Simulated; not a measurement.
# Calculations on C4H9NO

**1. Relaxation**

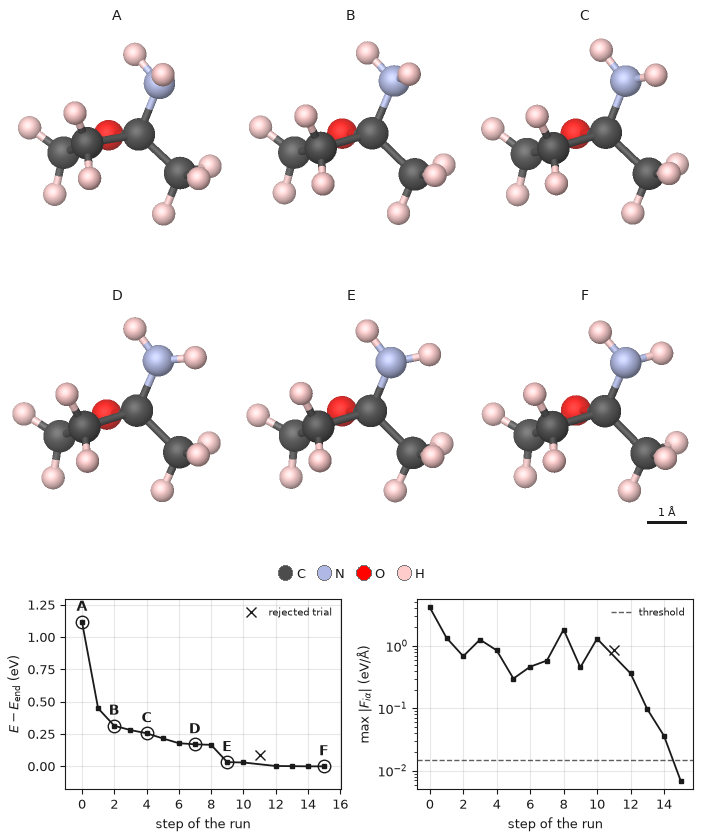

Frames of a relaxation of C₄H₉NO, marked on the history of the run. The picture is a ball-and-stick view, seen at a tilt.

The run was meant to prepare an end point of a later path (torsion) calculation, from a guessed geometry; whether the relaxed structure still is that end point isn't judged here.

Method: RKS PBE/6-31G. Set-up: no spin polarisation; force threshold 0.015 eV/Å; at most 40 steps.

### What happens along the run?

The atom that moves furthest after the best rigid fit is an H atom (1.35 Å). By element the largest moves are H 1.35 Å, N 0.28 Å, C 0.19 Å, O 0.12 Å. Near-neighbour distances that change, for instance: C–O 1.449 → 1.578 Å, C–H 1.026 → 1.102 Å, C–O 1.423 → 1.498 Å, C–C 1.451 → 1.523 Å. Among the angles between lasting bonds that change: H–N–H 103.6° → 113.6°, C–C–H 121.6° → 113.7°, N–C–C 110.0° → 116.0°. The energy falls by 1.118 eV in 14 accepted moves (15 points after the start). The largest force component goes from 4.2 to 0.0069 eV/Å. The line search rejected the trial step at point 11 of the run, counted from 0. From step 0 to 2: an H atom moves most (0.34 Å), energy −0.804 eV. From step 2 to 4: an H atom moves most (0.39 Å), energy −0.058 eV. From step 4 to 7: an H atom moves most (0.29 Å), energy −0.085 eV. From step 7 to 9: an H atom moves most (0.36 Å), energy −0.138 eV. From step 9 to 15: an H atom moves most (0.19 Å), energy −0.032 eV.

**2. Relaxation**

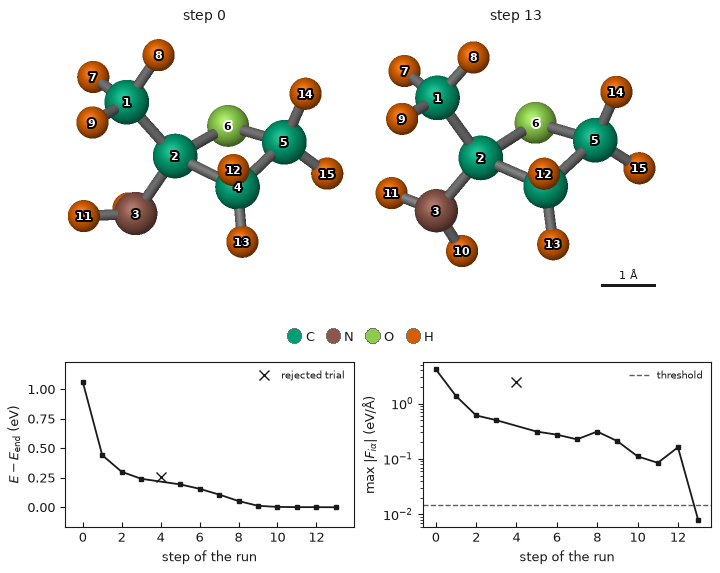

First and last geometry of a relaxation of C4H9NO, with the history of the run. Style: ball-and-stick. Shown at a tilt.

The run was meant to prepare an end point of a later path (torsion) calculation, from a guessed geometry; whether the relaxed structure still is that end point isn't judged here.

Method: RKS PBE/6-31G. Settings: no spin polarisation; force threshold 0.015 eV/Å; at most 40 steps.

**Did the run converge, and what did it change?**

It converged. The energy falls by 1.063 eV in 12 accepted moves (13 points after the start). The largest force component goes from 4.1 to 0.008 eV/Å. The line search rejected the trial step at point 4 of the run, counted from 0. H10 moves most after the best rigid fit: 1.09 Å. By element the largest moves are H 1.09 Å, N 0.22 Å, C 0.17 Å, O 0.12 Å. Near-neighbour distances that change, for instance: C2–O6 1.449 → 1.578 Å, C4–H13 1.026 → 1.102 Å, C5–O6 1.423 → 1.498 Å, C1–C2 1.451 → 1.523 Å. Among the angles between lasting bonds that change: H10–N3–H11 103.6° → 113.6°, C5–C4–H13 121.6° → 114.0°, N3–C2–C4 110.0° → 115.8°. Among other motions, torsion angles change about C2–N3 by about 75°.

**3. Path**

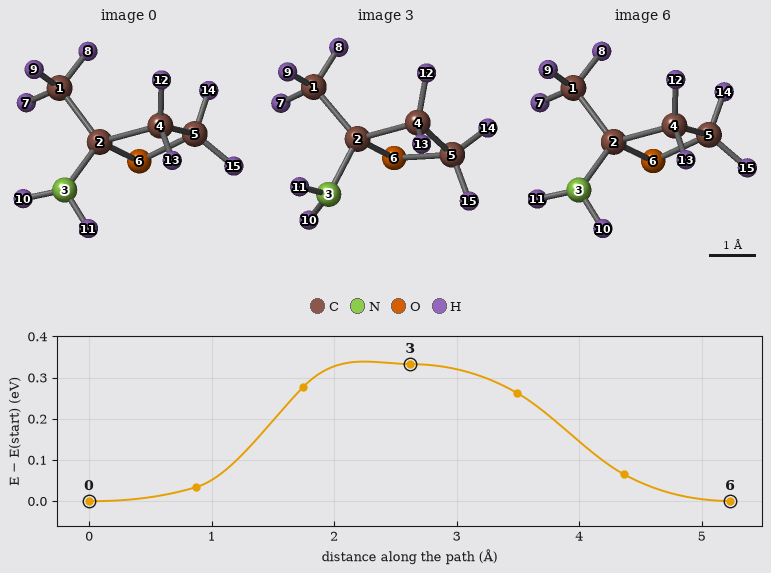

A search for the minimum-energy path of C$_{4}$H$_{9}$NO by the nudged elastic band. Images are numbered from 0 (start) to 6 (end). Style: ball-and-stick. Shown at a tilt.

Computed with RKS PBE/6-31G. Set-up: 5 movable images; climbing image; force threshold 0.05 eV/Å; iteration limit 60; starting path through a guess of the saddle point.

**Describe the mechanism and the energy profile.**

The motion is a rotation about the C2–N3 bond. No bond forms or breaks between the ends. Bond angles that change up to the highest image, for instance: N3–C2–O6 114.5° → 107.0°, C2–N3–H10 116.7° → 111.9°. The barrier is about 0.33 eV in both directions, with image 3 at the top; the ends have the same energy. The band converged in 19 iterations. The largest component of the band force went from 170 to 0.018 eV/Å. The climbing image converged on the top of the path. Its vibrational analysis gives one imaginary mode (139i cm⁻¹), as a transition state must have.

Wall times: PBE/6-31G relaxation (2 runs, 15 atoms), 1.7 to 2.2 min each; PBE/6-31G vibrational analysis, 6.4 min; PBE/6-31G path search (15 atoms), 11 min. They ran on one thread of Intel Xeon at 2.7 GHz. Launch command: `dft run input.yaml --threads 1 --pin off --max-ram 2048MiB --backend cpu --events-out ev --progress --plain --runs-dir out`. This isn't a like-for-like benchmark. The hosts were shared, so the times are rough. The program was a development build.
